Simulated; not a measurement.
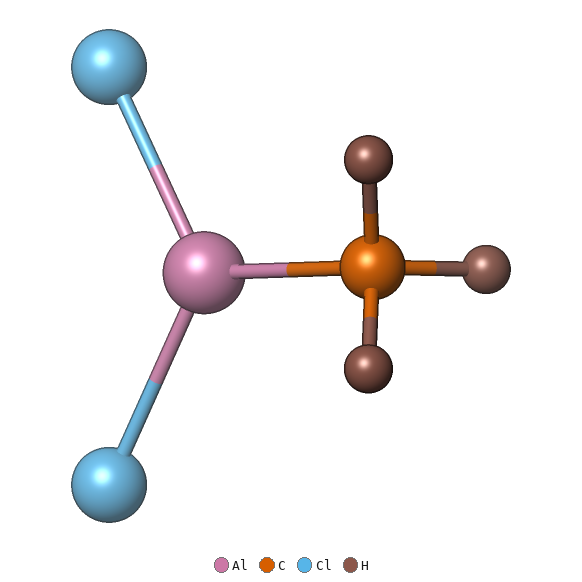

Computed geometry: PBE0-D4/def2-TZVP optimisation.

Count the atoms of each element.

CH₃AlCl₂, 7 atoms: 1 carbon, 3 hydrogen, 1 aluminium and 2 chlorine.

What is the point group of this geometry?

Cs.

How many atoms are distinct by symmetry?

5: 1 Al, 1 C, 2 Cl, 1 H, 2 H.

Count the bonded pairs by element.

3 C–H, 2 Al–Cl, 1 C–Al. Sticks follow a distance rule.

The parts below concern this one geometry. Atoms keep their numbers from picture to picture.

## Dipole moment

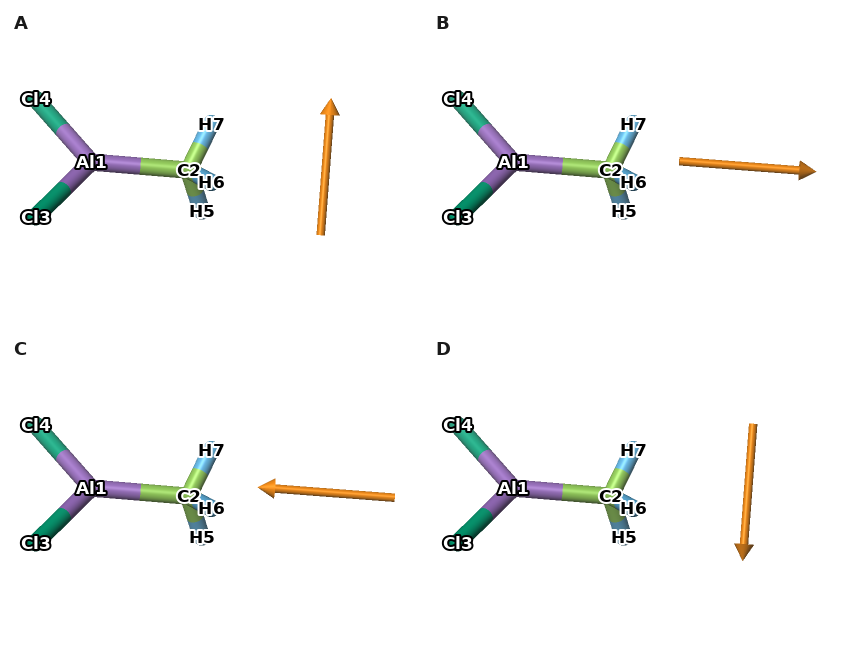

The same molecule four times, each with an arrow. Properties computed with RKS PBE0-D4/def2-TZVP.

Which arrow points along the dipole moment, from the negative to the positive end?

B. The dipole moment is 2.03 D; it points from the side of Cl3, Cl4 to the side of H5, H6, H7 (the outermost atoms at the two ends).

## Electronic properties

Properties computed with RKS B3LYP-D4/def2-TZVPP.

What is the dispersion correction?

−24.7 kJ/mol.

## Vibrations

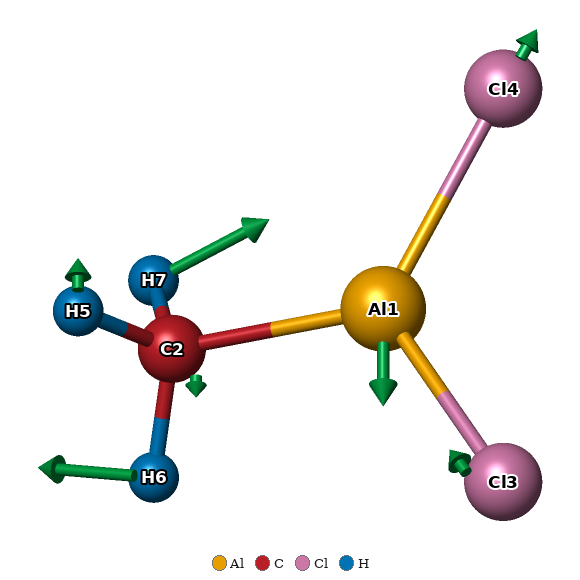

The arrows show one normal mode. Harmonic vibrations computed with RKS PBE0-D4/def2-TZVP at a stationary point of the same level.

At what wavenumber does it lie?

572 cm⁻¹; it is mode 6 of 15 counted from the lowest.

Wall times with 7 atoms in the input: B3LYP-D4/def2-TZVPP, 1.8 s on 4 threads; PBE0-D4/def2-TZVP relaxation, 18 s on one NVIDIA H100 GPU, with 4 threads; PBE0-D4/def2-TZVP vibrational analysis, 73 s on one NVIDIA H100 GPU, with 4 threads. They ran on 4 threads of AMD EPYC 7R13, plus one NVIDIA H100 GPU for 2 of the runs. This isn't a like-for-like benchmark. The hosts and some GPUs were shared, so the times are rough. The program was a development build.
